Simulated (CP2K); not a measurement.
# BBrCl2 (bromodichloroborane) at HF/3-21G

Aim: the vertical singlet–triplet gap of BBrCl2 (bromodichloroborane) at HF/3-21G, from 2 runs. 

Program for the calculation: CP2K 2026.2.

11 further runs of the same task are left out: 7 that didn't finish, 4 set aside as unsound or not needed.

## Step 1: The molecule

BBrCl2 has 4 atoms, charge 0, and is taken as a singlet. As SMILES, `ClB(Cl)Br`. The coordinates come from a PBE0-D4/def2-TZVP relaxation.

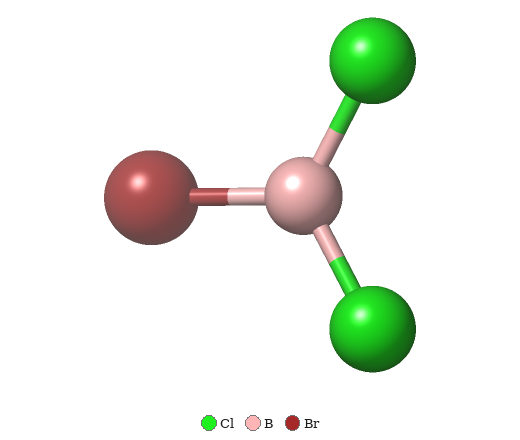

The structure, seen from a chosen angle (chlorine green, boron pink, bromine red).

## Step 2: A single-point energy at HF/3-21G

molecule.xyz

```xyz
4

Cl     0.582100     0.666000     1.510800
B      0.037200    -0.038100     0.022100
Cl     0.444300    -1.679200    -0.365600
Br    -1.008100     0.991100    -1.187600
```

qs.inp

```
&FORCE_EVAL
    METHOD QUICKSTEP
    &DFT
        BASIS_SET_FILE_NAME ./3_21g.basis
        POTENTIAL_FILE_NAME POTENTIAL
        # Quickstep
        &QS
            METHOD GAPW
            EPS_DEFAULT 1.0E-10
        &END QS
        # real-space grids
        &MGRID
            CUTOFF 280
            REL_CUTOFF 50
            NGRIDS 4
        &END MGRID
        # cluster boundary conditions
        &POISSON
            PERIODIC NONE
            POISSON_SOLVER MULTIPOLE
        &END POISSON
        &SCF
            SCF_GUESS ATOMIC
            EPS_SCF 1.0E-07
            MAX_SCF 150
            ADDED_MOS 3
            &DIAGONALIZATION
                ALGORITHM STANDARD
            &END DIAGONALIZATION
            &MIXING
                METHOD DIRECT_P_MIXING
                ALPHA 0.4
            &END MIXING
        &END SCF
        # functional
        &XC
            &XC_FUNCTIONAL NONE
            &END XC_FUNCTIONAL
            # exact exchange
            &HF
                FRACTION 1
                &SCREENING
                    EPS_SCHWARZ 1.0E-10
                &END SCREENING
                &MEMORY
                    MAX_MEMORY 1050
                &END MEMORY
            &END HF
        &END XC
        &PRINT
            &MOMENTS
                PERIODIC F
                REFERENCE COM
                MAX_MOMENT 1
            &END MOMENTS
            &MO ON
                ENERGIES T
                OCCUPATION_NUMBERS T
                NDIGITS 6
                &EACH
                    QS_SCF 0
                &END EACH
                ADD_LAST NUMERIC
            &END MO
            &LOWDIN ON
            &END LOWDIN
            &HIRSHFELD OFF
            &END HIRSHFELD
        &END PRINT
    &END DFT
    &SUBSYS
        # box in angstrom
        &CELL
            ABC 8.6 9.7 9.7
            PERIODIC NONE
        &END CELL
        &TOPOLOGY
            COORD_FILE_NAME molecule.xyz
            COORD_FILE_FORMAT XYZ
            &CENTER_COORDINATES
            &END CENTER_COORDINATES
        &END TOPOLOGY
        &KIND Cl
            BASIS_SET 3-21G
            POTENTIAL ALL
            LEBEDEV_GRID 194
            RADIAL_GRID 100
        &END KIND
        &KIND B
            BASIS_SET 3-21G
            POTENTIAL ALL
            LEBEDEV_GRID 194
            RADIAL_GRID 100
        &END KIND
        &KIND Br
            BASIS_SET 3-21G
            POTENTIAL ALL
            LEBEDEV_GRID 194
            RADIAL_GRID 100
        &END KIND
    &END SUBSYS
&END FORCE_EVAL
&GLOBAL
    PROJECT qs
    RUN_TYPE ENERGY
    PRINT_LEVEL MEDIUM
&END GLOBAL
```

Started as:

```sh
$ OMP_NUM_THREADS=1 cp2k.psmp qs.inp > qs.out
```

The program printed:

```text
CP2K| version string:                                       CP2K version 2026.2
[...]
 GLOBAL| Method name                                                        CP2K
[...]
 GLOBAL| Run type                                                         ENERGY
[...]
 DFT| Spin restricted Kohn-Sham (RKS) calculation                            RKS
 DFT| Multiplicity                                                             1
[...]
 DFT| Charge                                                                   0
[...]
 QS| Method:                                                                GAPW
[...]
 QS| Density cutoff [a.u.]:                                                140.0
[...]
 QS| Relative density cutoff [a.u.]:                                        25.0
[...]
                             - Atoms:                                          4
[...]
                             - Spherical basis functions:                     57
[...]
 Number of electrons:                                                         74
[...]
     1 P_Mix/Diag. 0.40E+00    1.7     0.86383852     -3500.1362675541 -3.50E+03
[...]
    15 DIIS/Diag.  0.94E-07    0.2     0.00000003     -3499.2840216257 -9.09E-13
  *** SCF run converged in    15 steps ***
[...]
  Overlap energy of the core charge distribution:               0.00000485890783
  Self energy of the core charge distribution:              -1105.06943044822697
  Core Hamiltonian energy:                                  -2596.55262439616399
  Hartree energy:                                             139.04961703683847
  Exchange-correlation energy:                                  0.00000000000000
  Hartree-Fock Exchange energy:                              -148.67913846915746
[...]
                     Mulliken Population Analysis
 #  Atom  Element  Kind  Atomic population                           Net charge
       1     Cl       1         17.089990                             -0.089990
       2     B        2          4.857634                              0.142366
       3     Cl       1         17.089460                             -0.089460
       4     Br       3         34.962916                              0.037084
 # Total charge                             74.000000                 -0.000000
[...]
  Dipole moment [Debye]
    X= -0.3183243E+00 Y=  0.3113253E+00 Z= -0.3693106E+00  Total=      0.5784844
 ENERGY| Total FORCE_EVAL ( QS ) energy [hartree]          -3499.284021625670903
[...]
```

It took 5.4 s on 1 thread of Arm Neoverse V1, shared host; peak memory 0.44 GiB.

## Step 3: The triplet, same level

qs.inp

```
&GLOBAL
  PROJECT_NAME qs
  RUN_TYPE ENERGY
  PRINT_LEVEL MEDIUM
&END GLOBAL

&FORCE_EVAL
  METHOD Quickstep
  &DFT
    BASIS_SET_FILE_NAME ./3_21g.basis
    POTENTIAL_FILE_NAME POTENTIAL
    MULTIPLICITY 3
    UNRESTRICTED_KOHN_SHAM T
    # Quickstep
    &QS
      METHOD GAPW
      EPS_DEFAULT 1.0E-10
    &END QS
    # plane-wave cutoff in Ry
    &MGRID
      CUTOFF 280
      REL_CUTOFF 50
      NGRIDS 4
    &END MGRID
    &POISSON
      PERIODIC NONE
      POISSON_SOLVER MULTIPOLE
    &END POISSON
    &SCF
      SCF_GUESS ATOMIC
      EPS_SCF 1.0E-07
      MAX_SCF 100
      ADDED_MOS 5
      &DIAGONALIZATION
        ALGORITHM STANDARD
      &END DIAGONALIZATION
      &MIXING
        METHOD DIRECT_P_MIXING
        ALPHA 0.4
      &END MIXING
    &END SCF
    # exchange and correlation
    &XC
      &XC_FUNCTIONAL NONE
      &END XC_FUNCTIONAL
      &HF
        FRACTION 1
        &SCREENING
          EPS_SCHWARZ 1.0E-10
        &END SCREENING
        &MEMORY
          MAX_MEMORY 1050
        &END MEMORY
      &END HF
    &END XC
    # extra output
    &PRINT
      &MOMENTS
        PERIODIC F
        REFERENCE COM
        MAX_MOMENT 1
      &END MOMENTS
      &MO ON
        ENERGIES T
        OCCUPATION_NUMBERS T
        NDIGITS 6
        &EACH
          QS_SCF 0
        &END EACH
        ADD_LAST NUMERIC
      &END MO
      &LOWDIN ON
      &END LOWDIN
      &HIRSHFELD OFF
      &END HIRSHFELD
    &END PRINT
  &END DFT
  # atoms, cell and kinds
  &SUBSYS
    &CELL
      ABC 8.6 9.7 9.7
      PERIODIC NONE
    &END CELL
    &COORD
      Cl     0.582100     0.666000     1.510800
      B      0.037200    -0.038100     0.022100
      Cl     0.444300    -1.679200    -0.365600
      Br    -1.008100     0.991100    -1.187600
    &END COORD
    &TOPOLOGY
      &CENTER_COORDINATES
      &END CENTER_COORDINATES
    &END TOPOLOGY
    &KIND Cl
      BASIS_SET 3-21G
      POTENTIAL ALL
      LEBEDEV_GRID 194
      RADIAL_GRID 100
    &END KIND
    &KIND B
      BASIS_SET 3-21G
      POTENTIAL ALL
      LEBEDEV_GRID 194
      RADIAL_GRID 100
    &END KIND
    &KIND Br
      BASIS_SET 3-21G
      POTENTIAL ALL
      LEBEDEV_GRID 194
      RADIAL_GRID 100
    &END KIND
  &END SUBSYS
&END FORCE_EVAL
```

Started as:

```sh
$ OMP_NUM_THREADS=1 cp2k.psmp qs.inp > qs.out
```

The program printed:

```text
CP2K| version string:                                       CP2K version 2026.2
[...]
 GLOBAL| Method name                                                        CP2K
[...]
 GLOBAL| Run type                                                         ENERGY
[...]
 DFT| Spin unrestricted (spin-polarized) Kohn-Sham calculation               UKS
 DFT| Multiplicity                                                             3
[...]
 DFT| Charge                                                                   0
[...]
 QS| Method:                                                                GAPW
[...]
 QS| Density cutoff [a.u.]:                                                140.0
[...]
 QS| Relative density cutoff [a.u.]:                                        25.0
[...]
                             - Atoms:                                          4
[...]
                             - Spherical basis functions:                     57
[...]
 Number of electrons:                                                         38
[...]
     1 P_Mix/Diag. 0.40E+00    1.8     0.49644472     -3500.2449497751 -3.50E+03
[...]
    48 DIIS/Diag.  0.45E-06    0.3     0.00000010     -3499.0897929250 -4.55E-13
  *** SCF run converged in    48 steps ***
[...]
  Overlap energy of the core charge distribution:               0.00000485890783
  Self energy of the core charge distribution:              -1105.06943044822697
  Core Hamiltonian energy:                                  -2596.29121756770928
  Hartree energy:                                             139.05276325999552
  Exchange-correlation energy:                                  0.00000000000000
  Hartree-Fock Exchange energy:                              -148.71159050779289
[...]
  Ideal and single determinant S**2 :                    2.000000       2.014006
[...]
                     Mulliken Population Analysis
 #  Atom  Element  Kind  Atomic population (alpha,beta) Net charge  Spin moment
       1     Cl       1         8.572375     8.588267    -0.160643    -0.015892
       2     B        2         3.121390     2.028812    -0.150202     1.092577
       3     Cl       1         8.572596     8.588500    -0.161096    -0.015904
       4     Br       3        17.733639    16.794421     0.471940     0.939218
 # Total charge and spin       38.000000    36.000000    -0.000000     2.000000
[...]
  Dipole moment [Debye]
    X= -0.3226650E+01 Y=  0.3164699E+01 Z= -0.3710488E+01  Total=      5.8475903
 ENERGY| Total FORCE_EVAL ( QS ) energy [hartree]          -3499.089792924977246
[...]
```

Wall time 18 s (1 thread of Arm Neoverse V1, shared host); peak memory 0.46 GiB.

## Step 4: Outcome

At HF/3-21G:

| quantity | value |
| --- | --- |
| singlet: total energy | -3499.28402 Eh |
| singlet: dipole moment | 0.58 D |
| singlet: HOMO energy | -11.81 eV |
| singlet: LUMO energy | 1.61 eV |
| singlet: HOMO–LUMO gap | 13.42 eV |
| triplet: total energy | -3499.08979 Eh |
| triplet: dipole moment | 5.85 D |
| triplet: HOMO energy (highest over α and β) | -6.52 eV |
| triplet: LUMO energy (lowest over α and β) | -3.80 eV |
| triplet: ⟨S²⟩ | 2.014 |
| vertical energy of the triplet above the singlet | 5.285 eV |

**Reading.** At this shape the triplet lies 5.29 eV (122 kcal/mol) above the singlet.
